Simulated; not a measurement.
**Molecular dynamics of TiH3Cl2O2F (part 1 of 3)**

The run: molecular dynamics of TiH3Cl2O2F. Method and program: RKS PBE-D4/def2-SVP.

It belongs to a series of runs on one base structure; here: dynamics from the highest image of the converged band. Figures and captions count atoms from 1; the log counts them from 0 in places.

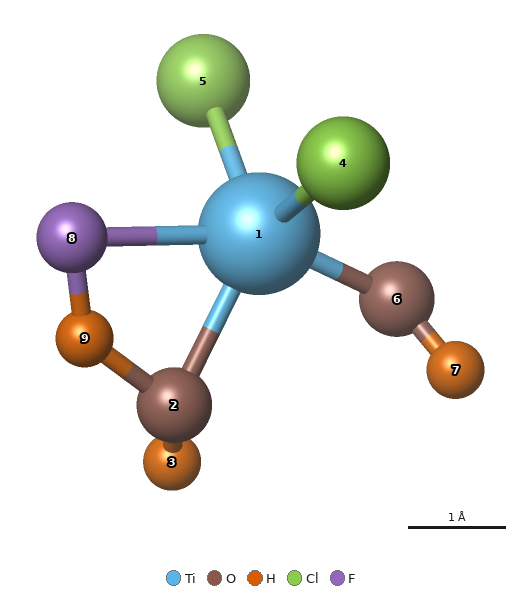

Figure 1. The starting structure (ball-and-stick view, seen at a tilt; atoms are numbered from 1 in the order of the input). Sticks mark near contacts. Bond lengths as drawn: Cl–Ti 2.20 Å, F–H 1.12 Å, F–Ti 2.12 Å, H–O 0.97 to 1.25 Å and O–Ti 1.77 to 1.98 Å.

## Summary

- outcome: finished
- mean temperature over the second half: 405 K
- trajectory: 200 steps, 100 fs
- ensemble: nve
- temperature in the input: 300.0 K
- time step: 0.5 fs
- potential energy (last step): −54988.7483 eV
- mean-field energy (last step): −54988.5050 eV
- largest force (length of the vector) (last step): 2.690 eV/Å
- hardware: 4 threads of Intel Xeon @ 2.50GHz (Skylake/Cascade Lake), 12 GiB of memory available, shared host
- wall time: 5.6 min (CPU time 21 min)
- peak memory: 0.24 GiB

So short a trajectory is not equilibrated.

## Input file
```yaml
crystal:
  periodic: [false, false, false]
  atoms:
    - { symbol: Ti, position_ang: [0.069311, 0.211168, 0.009162] }
    - { symbol: O, position_ang: [-0.072997, 0.035017, 1.975791] }
    - { symbol: H, position_ang: [-0.912653, -0.124969, 2.441897] }
    - { symbol: Cl, position_ang: [1.932657, -0.447395, -0.966834] }
    - { symbol: Cl, position_ang: [-1.05644, 1.736418, -1.104677] }
    - { symbol: O, position_ang: [-0.956117, -1.213309, -0.21625] }
    - { symbol: H, position_ang: [-0.917015, -2.135478, 0.095228] }
    - { symbol: F, position_ang: [1.120079, 1.683341, 1.115803] }
    - { symbol: H, position_ang: [0.588273, 1.097507, 1.909381] }
basis:
  gaussian: { orbitals: def2-SVP }
hamiltonian:
  xc: pbe
  dispersion: d4
md:
  timestep: 0.5
  n_steps: 200
  ensemble: nve
  temperature: 300.0
  initial_velocities: maxwell_boltzmann
  seed: 9970
```

Launched with:
```bash
dft run input.yaml --threads 4 --pin off --max-ram 5120MiB --backend cpu --events-out ev --progress --plain --runs-dir out
```

## The program's output
```
Engine: dft, x86_64-unknown-linux-gnu
Functional definition: PBE
  parameter kappa = 0.804
  parameter beta = 0.06672455060314922
  exchange = pbe_x(kappa = kappa, mu = beta*pi^2/3)
  correlation = pbe_c(beta = beta)
1378 factors; their error is unknown
mean field evaluation 1: about -54976.4995 eV, gradient 8.2e1 eV
mean field evaluation 2: about -54544.6901 eV, gradient 4.4e2 eV
mean field evaluation 4: about -54940.6097 eV, gradient 1.7e2 eV
mean field evaluation 8: about -54988.4493 eV, gradient 3.6e-2 eV
mean field -54988.39243952 eV, -2020.7861496813 hartree, gradient 2.1e-5 eV, S^2 0.000000; 0 other end points of the search recorded, 0 dependent functions left out
the calculation of the forces begins
reference -54988.39254753 eV, -2020.7861536507 hartree; 42, 42 occupied and 82, 82 virtual orbitals, 1378 factors
md step     0: t =     0.00 fs  T =   300.0 K  F+E_penalty+E_count = -54988.64284484 eV  E_kin = 0.271446 eV  conserved = -54988.37139885 eV  (54 SCF iters)
these checks for a lower state are left out or cut short: starts, cluster_reference, orbital_swaps, neighbouring_geometries, increment
1378 factors; their error is unknown
mean field evaluation 16: about -54988.3872 eV, gradient 1.0e-1 eV
mean field -54988.38718836 eV, -2020.7859567047 hartree, gradient 2.7e-5 eV, S^2 0.000000; 0 other end points of the search recorded, 0 dependent functions left out
the calculation of the forces begins
reference -54988.38729645 eV, -2020.7859606769 hartree; 42, 42 occupied and 82, 82 virtual orbitals, 1378 factors
md step     1: t =     0.50 fs  T =   294.3 K  F+E_penalty+E_count = -54988.63761158 eV  E_kin = 0.266308 eV  conserved = -54988.37130401 eV  (34 SCF iters, 3 dispersion substeps)
[... from here on the SCF iterations and repeated set-up lines of each step are left out, up to the last step ...]
md step     2: t =     1.00 fs  T =   279.7 K  F+E_penalty+E_count = -54988.62394349 eV  E_kin = 0.253050 eV  conserved = -54988.37089330 eV  (35 SCF iters, 3 dispersion substeps)
md step     3: t =     1.50 fs  T =   263.0 K  F+E_penalty+E_count = -54988.60838146 eV  E_kin = 0.238009 eV  conserved = -54988.37037231 eV  (35 SCF iters, 3 dispersion substeps)
md step     4: t =     2.00 fs  T =   252.9 K  F+E_penalty+E_count = -54988.59893988 eV  E_kin = 0.228851 eV  conserved = -54988.37008840 eV  (35 SCF iters, 3 dispersion substeps)
md step     5: t =     2.50 fs  T =   253.8 K  F+E_penalty+E_count = -54988.59992752 eV  E_kin = 0.229675 eV  conserved = -54988.37025210 eV  (35 SCF iters, 3 dispersion substeps)
md step     6: t =     3.00 fs  T =   263.2 K  F+E_penalty+E_count = -54988.60887477 eV  E_kin = 0.238138 eV  conserved = -54988.37073658 eV  (35 SCF iters, 3 dispersion substeps)
md step     7: t =     3.50 fs  T =   273.2 K  F+E_penalty+E_count = -54988.61837631 eV  E_kin = 0.247175 eV  conserved = -54988.37120091 eV  (35 SCF iters, 3 dispersion substeps)
md step     8: t =     4.00 fs  T =   276.0 K  F+E_penalty+E_count = -54988.62112459 eV  E_kin = 0.249741 eV  conserved = -54988.37138390 eV  (35 SCF iters, 3 dispersion substeps)
md step     9: t =     4.50 fs  T =   268.2 K  F+E_penalty+E_count = -54988.61394598 eV  E_kin = 0.242696 eV  conserved = -54988.37124980 eV  (35 SCF iters, 3 dispersion substeps)
md step    10: t =     5.00 fs  T =   251.6 K  F+E_penalty+E_count = -54988.59856402 eV  E_kin = 0.227640 eV  conserved = -54988.37092419 eV  (35 SCF iters, 3 dispersion substeps)
md step    11: t =     5.50 fs  T =   231.3 K  F+E_penalty+E_count = -54988.57982431 eV  E_kin = 0.209255 eV  conserved = -54988.37056929 eV  (35 SCF iters, 3 dispersion substeps)
md step    12: t =     6.00 fs  T =   213.2 K  F+E_penalty+E_count = -54988.56319584 eV  E_kin = 0.192887 eV  conserved = -54988.37030886 eV  (35 SCF iters, 3 dispersion substeps)
md step    13: t =     6.50 fs  T =   201.8 K  F+E_penalty+E_count = -54988.55276632 eV  E_kin = 0.182556 eV  conserved = -54988.37021047 eV  (35 SCF iters, 3 dispersion substeps)
md step    14: t =     7.00 fs  T =   198.7 K  F+E_penalty+E_count = -54988.55009220 eV  E_kin = 0.179797 eV  conserved = -54988.37029483 eV  (35 SCF iters, 3 dispersion substeps)
md step    15: t =     7.50 fs  T =   202.6 K  F+E_penalty+E_count = -54988.55383679 eV  E_kin = 0.183295 eV  conserved = -54988.37054169 eV  (35 SCF iters, 3 dispersion substeps)
md step    16: t =     8.00 fs  T =   209.1 K  F+E_penalty+E_count = -54988.56012207 eV  E_kin = 0.189237 eV  conserved = -54988.37088473 eV  (35 SCF iters, 3 dispersion substeps)
md step    17: t =     8.50 fs  T =   212.7 K  F+E_penalty+E_count = -54988.56365287 eV  E_kin = 0.192448 eV  conserved = -54988.37120441 eV  (35 SCF iters, 3 dispersion substeps)
md step    18: t =     9.00 fs  T =   208.1 K  F+E_penalty+E_count = -54988.55966996 eV  E_kin = 0.188329 eV  conserved = -54988.37134094 eV  (35 SCF iters, 3 dispersion substeps)
md step    19: t =     9.50 fs  T =   193.7 K  F+E_penalty+E_count = -54988.54641182 eV  E_kin = 0.175244 eV  conserved = -54988.37116745 eV  (34 SCF iters, 3 dispersion substeps)
md step    20: t =    10.00 fs  T =   172.6 K  F+E_penalty+E_count = -54988.52692380 eV  E_kin = 0.156214 eV  conserved = -54988.37070957 eV  (34 SCF iters, 3 dispersion substeps)
md step    21: t =    10.50 fs  T =   152.8 K  F+E_penalty+E_count = -54988.50845017 eV  E_kin = 0.138235 eV  conserved = -54988.37021491 eV  (33 SCF iters, 3 dispersion substeps)
md step    22: t =    11.00 fs  T =   142.1 K  F+E_penalty+E_count = -54988.49858999 eV  E_kin = 0.128569 eV  conserved = -54988.37002104 eV  (34 SCF iters, 3 dispersion substeps)
md step    23: t =    11.50 fs  T =   143.7 K  F+E_penalty+E_count = -54988.50028989 eV  E_kin = 0.130019 eV  conserved = -54988.37027081 eV  (35 SCF iters, 3 dispersion substeps)
md step    24: t =    12.00 fs  T =   153.6 K  F+E_penalty+E_count = -54988.50975944 eV  E_kin = 0.138985 eV  conserved = -54988.37077487 eV  (35 SCF iters, 3 dispersion substeps)
md step    25: t =    12.50 fs  T =   163.6 K  F+E_penalty+E_count = -54988.51923251 eV  E_kin = 0.148040 eV  conserved = -54988.37119258 eV  (35 SCF iters, 3 dispersion substeps)
md step    26: t =    13.00 fs  T =   166.6 K  F+E_penalty+E_count = -54988.52204267 eV  E_kin = 0.150734 eV  conserved = -54988.37130872 eV  (35 SCF iters, 3 dispersion substeps)
md step    27: t =    13.50 fs  T =   160.1 K  F+E_penalty+E_count = -54988.51601199 eV  E_kin = 0.144883 eV  conserved = -54988.37112889 eV  (35 SCF iters, 3 dispersion substeps)
md step    28: t =    14.00 fs  T =   146.8 K  F+E_penalty+E_count = -54988.50358085 eV  E_kin = 0.132789 eV  conserved = -54988.37079216 eV  (34 SCF iters, 3 dispersion substeps)
md step    29: t =    14.50 fs  T =   131.9 K  F+E_penalty+E_count = -54988.48979078 eV  E_kin = 0.119336 eV  conserved = -54988.37045451 eV  (34 SCF iters, 3 dispersion substeps)
md step    30: t =    15.00 fs  T =   121.2 K  F+E_penalty+E_count = -54988.47985953 eV  E_kin = 0.109633 eV  conserved = -54988.37022693 eV  (29 SCF iters, 3 dispersion substeps)
md step    31: t =    15.50 fs  T =   118.5 K  F+E_penalty+E_count = -54988.47736315 eV  E_kin = 0.107196 eV  conserved = -54988.37016717 eV  (35 SCF iters, 3 dispersion substeps)
md step    32: t =    16.00 fs  T =   124.8 K  F+E_penalty+E_count = -54988.48325343 eV  E_kin = 0.112966 eV  conserved = -54988.37028739 eV  (35 SCF iters, 3 dispersion substeps)
md step    33: t =    16.50 fs  T =   138.2 K  F+E_penalty+E_count = -54988.49563174 eV  E_kin = 0.125071 eV  conserved = -54988.37056071 eV  (35 SCF iters, 3 dispersion substeps)
md step    34: t =    17.00 fs  T =   154.0 K  F+E_penalty+E_count = -54988.51022306 eV  E_kin = 0.139311 eV  conserved = -54988.37091247 eV  (35 SCF iters, 3 dispersion substeps)
md step    35: t =    17.50 fs  T =   166.2 K  F+E_penalty+E_count = -54988.52163782 eV  E_kin = 0.150424 eV  conserved = -54988.37121362 eV  (34 SCF iters, 3 dispersion substeps)
md step    36: t =    18.00 fs  T =   170.4 K  F+E_penalty+E_count = -54988.52545082 eV  E_kin = 0.154147 eV  conserved = -54988.37130393 eV  (35 SCF iters, 3 dispersion substeps)
md step    37: t =    18.50 fs  T =   165.3 K  F+E_penalty+E_count = -54988.52064790 eV  E_kin = 0.149574 eV  conserved = -54988.37107433 eV  (35 SCF iters, 3 dispersion substeps)
md step    38: t =    19.00 fs  T =   155.3 K  F+E_penalty+E_count = -54988.51112700 eV  E_kin = 0.140537 eV  conserved = -54988.37059034 eV  (35 SCF iters, 3 dispersion substeps)
md step    39: t =    19.50 fs  T =   148.5 K  F+E_penalty+E_count = -54988.50449263 eV  E_kin = 0.134360 eV  conserved = -54988.37013295 eV  (35 SCF iters, 3 dispersion substeps)
md step    40: t =    20.00 fs  T =   152.2 K  F+E_penalty+E_count = -54988.50774390 eV  E_kin = 0.137717 eV  conserved = -54988.37002646 eV  (35 SCF iters, 3 dispersion substeps)
md step    41: t =    20.50 fs  T =   168.1 K  F+E_penalty+E_count = -54988.52249091 eV  E_kin = 0.152137 eV  conserved = -54988.37035343 eV  (33 SCF iters, 3 dispersion substeps)
md step    42: t =    21.00 fs  T =   191.1 K  F+E_penalty+E_count = -54988.54375756 eV  E_kin = 0.172884 eV  conserved = -54988.37087372 eV  (34 SCF iters, 3 dispersion substeps)
md step    43: t =    21.50 fs  T =   212.5 K  F+E_penalty+E_count = -54988.56349729 eV  E_kin = 0.192247 eV  conserved = -54988.37124982 eV  (34 SCF iters, 3 dispersion substeps)
md step    44: t =    22.00 fs  T =   225.8 K  F+E_penalty+E_count = -54988.57565483 eV  E_kin = 0.204348 eV  conserved = -54988.37130633 eV  (34 SCF iters, 3 dispersion substeps)
md step    45: t =    22.50 fs  T =   229.8 K  F+E_penalty+E_count = -54988.57898166 eV  E_kin = 0.207897 eV  conserved = -54988.37108419 eV  (34 SCF iters, 3 dispersion substeps)
md step    46: t =    23.00 fs  T =   227.5 K  F+E_penalty+E_count = -54988.57661833 eV  E_kin = 0.205883 eV  conserved = -54988.37073498 eV  (34 SCF iters, 3 dispersion substeps)
md step    47: t =    23.50 fs  T =   224.8 K  F+E_penalty+E_count = -54988.57385166 eV  E_kin = 0.203441 eV  conserved = -54988.37041051 eV  (24 SCF iters, 3 dispersion substeps)
md step    48: t =    24.00 fs  T =   227.1 K  F+E_penalty+E_count = -54988.57572503 eV  E_kin = 0.205511 eV  conserved = -54988.37021359 eV  (34 SCF iters, 3 dispersion substeps)
md step    49: t =    24.50 fs  T =   237.8 K  F+E_penalty+E_count = -54988.58534968 eV  E_kin = 0.215157 eV  conserved = -54988.37019252 eV  (33 SCF iters, 3 dispersion substeps)
md step    50: t =    25.00 fs  T =   257.2 K  F+E_penalty+E_count = -54988.60306384 eV  E_kin = 0.232710 eV  conserved = -54988.37035385 eV  (34 SCF iters, 3 dispersion substeps)
md step    51: t =    25.50 fs  T =   282.6 K  F+E_penalty+E_count = -54988.62633192 eV  E_kin = 0.255672 eV  conserved = -54988.37066023 eV  (34 SCF iters, 3 dispersion substeps)
md step    52: t =    26.00 fs  T =   308.7 K  F+E_penalty+E_count = -54988.65038145 eV  E_kin = 0.279357 eV  conserved = -54988.37102429 eV  (34 SCF iters, 3 dispersion substeps)
md step    53: t =    26.50 fs  T =   329.8 K  F+E_penalty+E_count = -54988.66966856 eV  E_kin = 0.298365 eV  conserved = -54988.37130337 eV  (34 SCF iters, 3 dispersion substeps)
md step    54: t =    27.00 fs  T =   341.3 K  F+E_penalty+E_count = -54988.68015179 eV  E_kin = 0.308817 eV  conserved = -54988.37133451 eV  (34 SCF iters, 3 dispersion substeps)
md step    55: t =    27.50 fs  T =   343.4 K  F+E_penalty+E_count = -54988.68173968 eV  E_kin = 0.310705 eV  conserved = -54988.37103506 eV  (34 SCF iters, 3 dispersion substeps)
md step    56: t =    28.00 fs  T =   341.3 K  F+E_penalty+E_count = -54988.67936327 eV  E_kin = 0.308839 eV  conserved = -54988.37052408 eV  (34 SCF iters, 3 dispersion substeps)
md step    57: t =    28.50 fs  T =   343.5 K  F+E_penalty+E_count = -54988.68096762 eV  E_kin = 0.310843 eV  conserved = -54988.37012460 eV  (34 SCF iters, 3 dispersion substeps)
md step    58: t =    29.00 fs  T =   356.4 K  F+E_penalty+E_count = -54988.69263241 eV  E_kin = 0.322497 eV  conserved = -54988.37013501 eV  (32 SCF iters, 3 dispersion substeps)
md step    59: t =    29.50 fs  T =   379.8 K  F+E_penalty+E_count = -54988.71420404 eV  E_kin = 0.343651 eV  conserved = -54988.37055343 eV  (32 SCF iters, 3 dispersion substeps)
md step    60: t =    30.00 fs  T =   407.0 K  F+E_penalty+E_count = -54988.73932328 eV  E_kin = 0.368244 eV  conserved = -54988.37107943 eV  (33 SCF iters, 3 dispersion substeps)
md step    61: t =    30.50 fs  T =   429.3 K  F+E_penalty+E_count = -54988.75984070 eV  E_kin = 0.388453 eV  conserved = -54988.37138729 eV  (33 SCF iters, 3 dispersion substeps)
md step    62: t =    31.00 fs  T =   441.4 K  F+E_penalty+E_count = -54988.77073436 eV  E_kin = 0.399378 eV  conserved = -54988.37135674 eV  (24 SCF iters, 3 dispersion substeps)
md step    63: t =    31.50 fs  T =   443.2 K  F+E_penalty+E_count = -54988.77212445 eV  E_kin = 0.401052 eV  conserved = -54988.37107270 eV  (33 SCF iters, 3 dispersion substeps)
md step    64: t =    32.00 fs  T =   439.3 K  F+E_penalty+E_count = -54988.76816541 eV  E_kin = 0.397464 eV  conserved = -54988.37070172 eV  (33 SCF iters, 3 dispersion substeps)
md step    65: t =    32.50 fs  T =   435.6 K  F+E_penalty+E_count = -54988.76453923 eV  E_kin = 0.394149 eV  conserved = -54988.37039069 eV  (34 SCF iters, 3 dispersion substeps)
md step    66: t =    33.00 fs  T =   437.5 K  F+E_penalty+E_count = -54988.76611722 eV  E_kin = 0.395887 eV  conserved = -54988.37023024 eV  (33 SCF iters, 3 dispersion substeps)
md step    67: t =    33.50 fs  T =   447.8 K  F+E_penalty+E_count = -54988.77544349 eV  E_kin = 0.405185 eV  conserved = -54988.37025847 eV  (33 SCF iters, 3 dispersion substeps)
md step    68: t =    34.00 fs  T =   466.0 K  F+E_penalty+E_count = -54988.79207801 eV  E_kin = 0.421609 eV  conserved = -54988.37046924 eV  (33 SCF iters, 3 dispersion substeps)
md step    69: t =    34.50 fs  T =   488.4 K  F+E_penalty+E_count = -54988.81271041 eV  E_kin = 0.441901 eV  conserved = -54988.37080904 eV  (33 SCF iters, 3 dispersion substeps)
md step    70: t =    35.00 fs  T =   509.4 K  F+E_penalty+E_count = -54988.83207854 eV  E_kin = 0.460911 eV  conserved = -54988.37116782 eV  (33 SCF iters, 3 dispersion substeps)
md step    71: t =    35.50 fs  T =   523.2 K  F+E_penalty+E_count = -54988.84478873 eV  E_kin = 0.473407 eV  conserved = -54988.37138212 eV  (33 SCF iters, 3 dispersion substeps)
md step    72: t =    36.00 fs  T =   526.7 K  F+E_penalty+E_count = -54988.84786629 eV  E_kin = 0.476570 eV  conserved = -54988.37129611 eV  (33 SCF iters, 3 dispersion substeps)
md step    73: t =    36.50 fs  T =   521.8 K  F+E_penalty+E_count = -54988.84304530 eV  E_kin = 0.472164 eV  conserved = -54988.37088167 eV  (33 SCF iters, 3 dispersion substeps)
md step    74: t =    37.00 fs  T =   515.7 K  F+E_penalty+E_count = -54988.83696160 eV  E_kin = 0.466614 eV  conserved = -54988.37034758 eV  (32 SCF iters, 3 dispersion substeps)
md step    75: t =    37.50 fs  T =   517.0 K  F+E_penalty+E_count = -54988.83784567 eV  E_kin = 0.467789 eV  conserved = -54988.37005708 eV  (33 SCF iters, 3 dispersion substeps)
md step    76: t =    38.00 fs  T =   530.3 K  F+E_penalty+E_count = -54988.85010214 eV  E_kin = 0.479866 eV  conserved = -54988.37023662 eV  (33 SCF iters, 3 dispersion substeps)
md step    77: t =    38.50 fs  T =   552.9 K  F+E_penalty+E_count = -54988.87101878 eV  E_kin = 0.500264 eV  conserved = -54988.37075458 eV  (23 SCF iters, 3 dispersion substeps)
md step    78: t =    39.00 fs  T =   576.3 K  F+E_penalty+E_count = -54988.89266967 eV  E_kin = 0.521418 eV  conserved = -54988.37125195 eV  (33 SCF iters, 3 dispersion substeps)
md step    79: t =    39.50 fs  T =   592.1 K  F+E_penalty+E_count = -54988.90722393 eV  E_kin = 0.535771 eV  conserved = -54988.37145287 eV  (33 SCF iters, 3 dispersion substeps)
md step    80: t =    40.00 fs  T =   596.7 K  F+E_penalty+E_count = -54988.91121109 eV  E_kin = 0.539891 eV  conserved = -54988.37132013 eV  (33 SCF iters, 3 dispersion substeps)
md step    81: t =    40.50 fs  T =   591.6 K  F+E_penalty+E_count = -54988.90631440 eV  E_kin = 0.535326 eV  conserved = -54988.37098805 eV  (32 SCF iters, 3 dispersion substeps)
md step    82: t =    41.00 fs  T =   582.3 K  F+E_penalty+E_count = -54988.89747577 eV  E_kin = 0.526848 eV  conserved = -54988.37062766 eV  (33 SCF iters, 3 dispersion substeps)
md step    83: t =    41.50 fs  T =   574.6 K  F+E_penalty+E_count = -54988.89025142 eV  E_kin = 0.519881 eV  conserved = -54988.37037021 eV  (33 SCF iters, 3 dispersion substeps)
md step    84: t =    42.00 fs  T =   572.9 K  F+E_penalty+E_count = -54988.88869167 eV  E_kin = 0.518405 eV  conserved = -54988.37028628 eV  (33 SCF iters, 3 dispersion substeps)
md step    85: t =    42.50 fs  T =   578.8 K  F+E_penalty+E_count = -54988.89413282 eV  E_kin = 0.523736 eV  conserved = -54988.37039713 eV  (33 SCF iters, 3 dispersion substeps)
md step    86: t =    43.00 fs  T =   590.3 K  F+E_penalty+E_count = -54988.90483493 eV  E_kin = 0.534157 eV  conserved = -54988.37067771 eV  (33 SCF iters, 3 dispersion substeps)
md step    87: t =    43.50 fs  T =   602.7 K  F+E_penalty+E_count = -54988.91642082 eV  E_kin = 0.545371 eV  conserved = -54988.37105008 eV  (32 SCF iters, 3 dispersion substeps)
md step    88: t =    44.00 fs  T =   609.9 K  F+E_penalty+E_count = -54988.92319773 eV  E_kin = 0.551823 eV  conserved = -54988.37137459 eV  (33 SCF iters, 3 dispersion substeps)
md step    89: t =    44.50 fs  T =   606.7 K  F+E_penalty+E_count = -54988.92040480 eV  E_kin = 0.548930 eV  conserved = -54988.37147478 eV  (32 SCF iters, 3 dispersion substeps)
md step    90: t =    45.00 fs  T =   592.0 K  F+E_penalty+E_count = -54988.90690497 eV  E_kin = 0.535675 eV  conserved = -54988.37122986 eV  (33 SCF iters, 3 dispersion substeps)
md step    91: t =    45.50 fs  T =   570.5 K  F+E_penalty+E_count = -54988.88686542 eV  E_kin = 0.516157 eV  conserved = -54988.37070890 eV  (33 SCF iters, 3 dispersion substeps)
md step    92: t =    46.00 fs  T =   550.7 K  F+E_penalty+E_count = -54988.86847204 eV  E_kin = 0.498252 eV  conserved = -54988.37021963 eV  (24 SCF iters, 3 dispersion substeps)
md step    93: t =    46.50 fs  T =   540.6 K  F+E_penalty+E_count = -54988.85921988 eV  E_kin = 0.489107 eV  conserved = -54988.37011329 eV  (32 SCF iters, 3 dispersion substeps)
md step    94: t =    47.00 fs  T =   541.8 K  F+E_penalty+E_count = -54988.86074198 eV  E_kin = 0.490272 eV  conserved = -54988.37046957 eV  (33 SCF iters, 3 dispersion substeps)
md step    95: t =    47.50 fs  T =   548.9 K  F+E_penalty+E_count = -54988.86765237 eV  E_kin = 0.496634 eV  conserved = -54988.37101813 eV  (33 SCF iters, 3 dispersion substeps)
md step    96: t =    48.00 fs  T =   552.7 K  F+E_penalty+E_count = -54988.87149347 eV  E_kin = 0.500096 eV  conserved = -54988.37139737 eV  (33 SCF iters, 3 dispersion substeps)
md step    97: t =    48.50 fs  T =   546.8 K  F+E_penalty+E_count = -54988.86615992 eV  E_kin = 0.494727 eV  conserved = -54988.37143300 eV  (33 SCF iters, 3 dispersion substeps)
```
